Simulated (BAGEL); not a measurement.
# doublet [GeN2H4]+: levels of theory compared

Wanted: a comparison of 5 runs (UHF/STO-3G, UHF/3-21G, ROHF/6-31G*, UHF/6-31G*, ROHF/def2-SVPD) of doublet [GeN2H4]+. 

The calculation is run with BAGEL 1.2.2.

5 further runs of the same task are left out: 4 that didn't finish, 1 set aside as unsound or not needed.

### 1 Starting point

[GeN2H4]+ has 7 atoms, charge +1, and is taken as a doublet. SMILES of the parent species: `[NH2][Ge][NH2]`. Geometry: relaxed at PBE0-D4/def2-TZVP. This is one conformer, not always the lowest. That shape belongs to the parent species and isn't relaxed for this state.

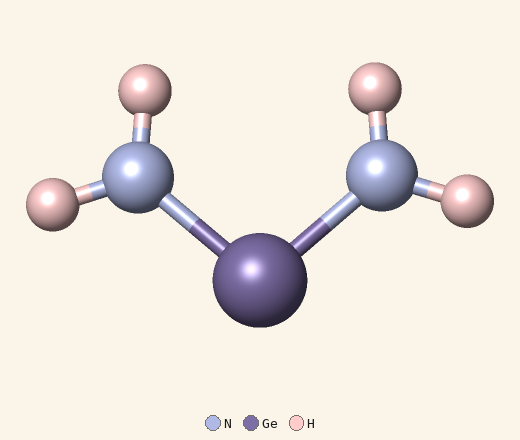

Viewed from a chosen angle; nitrogen light blue, germanium purple, hydrogen pink.

### 2 A single-point energy at UHF/STO-3G (density fitting with qzvpp-jkfit) (run 1)

Contents of input.json:

```json
{ "bagel": [

{
  "title": "molecule",
  "basis": "sto-3g",
  "df_basis": "qzvpp-jkfit",
  "angstrom": "true",
  "geometry": [
    { "atom": "N", "xyz": [   -1.179700,    0.092100,   -0.683900 ] },
    { "atom": "Ge", "xyz": [   -0.069700,   -1.237600,   -0.102500 ] },
    { "atom": "N", "xyz": [    1.194700,   -0.165000,    0.665000 ] },
    { "atom": "H", "xyz": [   -2.029900,   -0.124000,   -1.176400 ] },
    { "atom": "H", "xyz": [   -1.047800,    1.084700,   -0.566600 ] },
    { "atom": "H", "xyz": [    1.191600,    0.842500,    0.702200 ] },
    { "atom": "H", "xyz": [    2.002000,   -0.560700,    1.116500 ] }
  ]
},
{
  "title": "uhf",
  "charge": 1,
  "nopen": 1
},
{
  "title": "print",
  "file": "orbitals.molden",
  "orbitals": "true"
}

]}
```

The run is started by

```bash
$ BAGEL_NUM_THREADS=1 BAGEL input.json > input.out
```

Output:

```text
* using 1 threads per process

  ===============================================================
  ===============================================================

  *** Geometry ***

  { "atom" : "N", "xyz" : [     -2.229310,      0.174044,     -1.292384 ] },
  { "atom" : "Ge", "xyz" : [     -0.131714,     -2.338725,     -0.193697 ] },
  { "atom" : "N", "xyz" : [      2.257656,     -0.311805,      1.256668 ] },
  { "atom" : "H", "xyz" : [     -3.835955,     -0.234326,     -2.223074 ] },
  { "atom" : "H", "xyz" : [     -1.980055,      2.049786,     -1.070719 ] },
  { "atom" : "H", "xyz" : [      2.251798,      1.592094,      1.326966 ] },
  { "atom" : "H", "xyz" : [      3.783232,     -1.059569,      2.109879 ] },

  Number of auxiliary basis functions:      492

  Since a DF basis is specified, we compute 2- and 3-index integrals:
    o Being stored without compression. Storage requirement is 0.004 GB

  Number of basis functions:       32
  Number of electrons      :       50

    * METHOD: MOLECULE                             0.27

  *** Open-shell HF ***

  === Nuclear Repulsion ===
   186.5224195989

      * DIIS with orbital gradients will be used.

  === UHF iteration (sto-3g) ===
      0      -2161.31556693          0.01761641           0.06
      1      -2161.34930513          0.00806244           0.05
      2      -2161.35526330          0.00329986           0.05
      3      -2161.35640301          0.00081297           0.05
      4      -2161.35674553          0.00013601           0.06
      5      -2161.35681725          0.00007466           0.05
      6      -2161.35684697          0.00004454           0.05
      7      -2161.35685814          0.00001306           0.05
      8      -2161.35685844          0.00000561           0.05
      9      -2161.35685851          0.00000284           0.05
     10      -2161.35685854          0.00000193           0.06
     11      -2161.35685854          0.00000116           0.08
     12      -2161.35685854          0.00000079           0.06
     13      -2161.35685855          0.00000049           0.05
     14      -2161.35685855          0.00000029           0.05
     15      -2161.35685855          0.00000010           0.05
     16      -2161.35685855          0.00000004           0.06
     17      -2161.35685855          0.00000003           0.06
     18      -2161.35685855          0.00000002           0.05
     19      -2161.35685855          0.00000001           0.06
     20      -2161.35685855          0.00000001           0.06
     21      -2161.35685855          0.00000001           0.05
    * SCF iteration converged.

    * S^2 (UHF) is 0.7629

    * Permanent dipole moment:
           (    0.030381,     0.444788,     0.031261) a.u.

    * METHOD: UHF                                  1.37

    * METHOD: PRINT                                0.00

  ===============================================================
```

It took 1.9 s on 1 thread of Intel Xeon Platinum 8259CL at 2.50GHz (Skylake/Cascade Lake), shared host; peak memory 0.079 GiB.

### 3 A single-point energy at UHF/3-21G (density fitting with qzvpp-jkfit) (run 2)

Contents of calc.json:

```json
{ "bagel": [

{
  "title": "molecule",
  "basis": "3-21g",
  "df_basis": "qzvpp-jkfit",
  "angstrom": true,
  "geometry": [
    { "atom": "N", "xyz": [      -1.179700,       0.092100,      -0.683900 ] },
    { "atom": "Ge", "xyz": [      -0.069700,      -1.237600,      -0.102500 ] },
    { "atom": "N", "xyz": [       1.194700,      -0.165000,       0.665000 ] },
    { "atom": "H", "xyz": [      -2.029900,      -0.124000,      -1.176400 ] },
    { "atom": "H", "xyz": [      -1.047800,       1.084700,      -0.566600 ] },
    { "atom": "H", "xyz": [       1.191600,       0.842500,       0.702200 ] },
    { "atom": "H", "xyz": [       2.002000,      -0.560700,       1.116500 ] }
  ]
},

{ "title": "uhf", "charge": 1, "nopen": 1 },

{ "title": "print", "file": "orbitals.molden", "orbitals": true }

]}
```

The run is started by

```bash
$ BAGEL_NUM_THREADS=1 BAGEL calc.json > calc.out
```

Output:

```text
* using 1 threads per process

  ===============================================================
  ===============================================================

  *** Geometry ***

  { "atom" : "N", "xyz" : [     -2.229310,      0.174044,     -1.292384 ] },
  { "atom" : "Ge", "xyz" : [     -0.131714,     -2.338725,     -0.193697 ] },
  { "atom" : "N", "xyz" : [      2.257656,     -0.311805,      1.256668 ] },
  { "atom" : "H", "xyz" : [     -3.835955,     -0.234326,     -2.223074 ] },
  { "atom" : "H", "xyz" : [     -1.980055,      2.049786,     -1.070719 ] },
  { "atom" : "H", "xyz" : [      2.251798,      1.592094,      1.326966 ] },
  { "atom" : "H", "xyz" : [      3.783232,     -1.059569,      2.109879 ] },

  Number of auxiliary basis functions:      492

  Since a DF basis is specified, we compute 2- and 3-index integrals:
    o Being stored without compression. Storage requirement is 0.009 GB

  Number of basis functions:       48
  Number of electrons      :       50

    * METHOD: MOLECULE                             0.26

  *** Open-shell HF ***

  === Nuclear Repulsion ===
   186.5224195989

      * DIIS with orbital gradients will be used.

  === UHF iteration (3-21g) ===
      0      -2175.54857680          0.05785669           0.09
      1      -2175.66434252          0.03583268           0.11
      2      -2175.69847822          0.02279816           0.10
      3      -2175.71801403          0.00101709           0.08
      4      -2175.71833398          0.00031858           0.09
      5      -2175.71838136          0.00009390           0.08
      6      -2175.71839509          0.00003684           0.08
      7      -2175.71839964          0.00001860           0.08
      8      -2175.71840149          0.00000452           0.08
      9      -2175.71840164          0.00000125           0.09
     10      -2175.71840165          0.00000061           0.08
     11      -2175.71840166          0.00000034           0.09
     12      -2175.71840166          0.00000015           0.09
     13      -2175.71840167          0.00000009           0.09
     14      -2175.71840167          0.00000006           0.08
     15      -2175.71840167          0.00000003           0.09
     16      -2175.71840167          0.00000001           0.09
     17      -2175.71840167          0.00000001           0.11
    * SCF iteration converged.

    * S^2 (UHF) is 0.7574

    * Permanent dipole moment:
           (    0.026063,     0.367056,     0.024054) a.u.

    * METHOD: UHF                                  1.82

    * METHOD: PRINT                                0.00

  ===============================================================
```

Run time: 2.4 s. Hardware: 1 thread of Intel Xeon Platinum 8259CL at 2.50GHz (Skylake/Cascade Lake), shared host; peak memory 0.081 GiB.

Runs 3 to 4 aren't shown in full; the table further down has their settings and results.

### 4 A single-point energy at ROHF/def2-SVPD (density fitting with qzvpp-jkfit) (run 5)

Contents of job.json:

```json
{ "bagel": [

{
  "title": "molecule",
  "basis": "def2-svpd.json",
  "df_basis": "qzvpp-jkfit",
  "angstrom": true,
  "geometry": [
    { "atom": "N", "xyz": [   -1.179700,    0.092100,   -0.683900 ] },
    { "atom": "Ge", "xyz": [   -0.069700,   -1.237600,   -0.102500 ] },
    { "atom": "N", "xyz": [    1.194700,   -0.165000,    0.665000 ] },
    { "atom": "H", "xyz": [   -2.029900,   -0.124000,   -1.176400 ] },
    { "atom": "H", "xyz": [   -1.047800,    1.084700,   -0.566600 ] },
    { "atom": "H", "xyz": [    1.191600,    0.842500,    0.702200 ] },
    { "atom": "H", "xyz": [    2.002000,   -0.560700,    1.116500 ] }
  ]
},
{ "title": "rohf", "charge": 1, "nopen": 1 },
{ "title": "print", "file": "orbitals.molden", "orbitals": true }

]}
```

The basis set def2-SVPD is read from a file made from the Basis Set Exchange's data (not shown).

The run is started by

```bash
$ BAGEL_NUM_THREADS=1 BAGEL job.json > job.out
```

Output:

```text
* using 1 threads per process

  ===============================================================
  ===============================================================

  *** Geometry ***

  { "atom" : "N", "xyz" : [     -2.229310,      0.174044,     -1.292384 ] },
  { "atom" : "Ge", "xyz" : [     -0.131714,     -2.338725,     -0.193697 ] },
  { "atom" : "N", "xyz" : [      2.257656,     -0.311805,      1.256668 ] },
  { "atom" : "H", "xyz" : [     -3.835955,     -0.234326,     -2.223074 ] },
  { "atom" : "H", "xyz" : [     -1.980055,      2.049786,     -1.070719 ] },
  { "atom" : "H", "xyz" : [      2.251798,      1.592094,      1.326966 ] },
  { "atom" : "H", "xyz" : [      3.783232,     -1.059569,      2.109879 ] },

  Number of auxiliary basis functions:      492

  Since a DF basis is specified, we compute 2- and 3-index integrals:
    o Being stored without compression. Storage requirement is 0.048 GB

  Number of basis functions:      110
  Number of electrons      :       50

    * METHOD: MOLECULE                             0.43

  *** Open-shell HF ***

  === Nuclear Repulsion ===
   186.5224195989

      * DIIS with orbital gradients will be used.

  === ROHF iteration (def2-svpd.json) ===
      0      -2185.69208940          0.04038610           0.29
      1      -2185.85145178          0.03228995           0.26
      2      -2185.91960669          0.02133029           0.31
      3      -2185.97976842          0.00138165           0.24
      4      -2185.98050739          0.00050208           0.25
      5      -2185.98071767          0.00018734           0.24
      6      -2185.98076911          0.00006888           0.24
      7      -2185.98078375          0.00001955           0.29
      8      -2185.98078881          0.00000482           0.32
      9      -2185.98079018          0.00000216           0.26
     10      -2185.98079027          0.00000114           0.25
     11      -2185.98079029          0.00000026           0.24
     12      -2185.98079028          0.00000010           0.24
     13      -2185.98079028          0.00000005           0.24
     14      -2185.98079029          0.00000003           0.24
     15      -2185.98079029          0.00000001           0.24
     16      -2185.98079029          0.00000001           0.24
    * SCF iteration converged.

    * S^2 (ROHF) is 0.7500

    * Permanent dipole moment:
           (    0.019664,     0.278083,     0.018363) a.u.

    * METHOD: ROHF                                 4.79

    * METHOD: PRINT                                0.02

  ===============================================================
```

It took 5.7 s on 1 thread of Intel Xeon Platinum 8259CL at 2.50GHz (Skylake/Cascade Lake), shared host; peak memory 0.15 GiB.

### 5 Overview of the runs

| run | level | energy (Eh) | ⟨S²⟩ | wall time |
| --- | --- | --- | --- | --- |
| 1 | UHF/STO-3G (density fitting with qzvpp-jkfit) | -2161.356859 | 0.763 | 1.9 s |
| 2 | UHF/3-21G (density fitting with qzvpp-jkfit) | -2175.718402 | 0.757 | 2.4 s |
| 3 | ROHF/6-31G* (density fitting with qzvpp-jkfit, spherical functions) | -2186.011696 | 0.750 | 3.3 s |
| 4 | UHF/6-31G* (density fitting with qzvpp-jkfit, spherical functions) | -2186.013822 | 0.758 | 3.6 s |
| 5 | ROHF/def2-SVPD (density fitting with qzvpp-jkfit) | -2185.980790 | 0.750 | 5.7 s |

### 6 Summary of results

| quantity | value |
| --- | --- |
| run 5: total energy | -2185.98079 Eh |
| run 5: ⟨S²⟩ | 0.750 |

**Reading.** In run 1 the basis is minimal, so the values are rough. All runs together took 17 s, the longest 5.7 s.
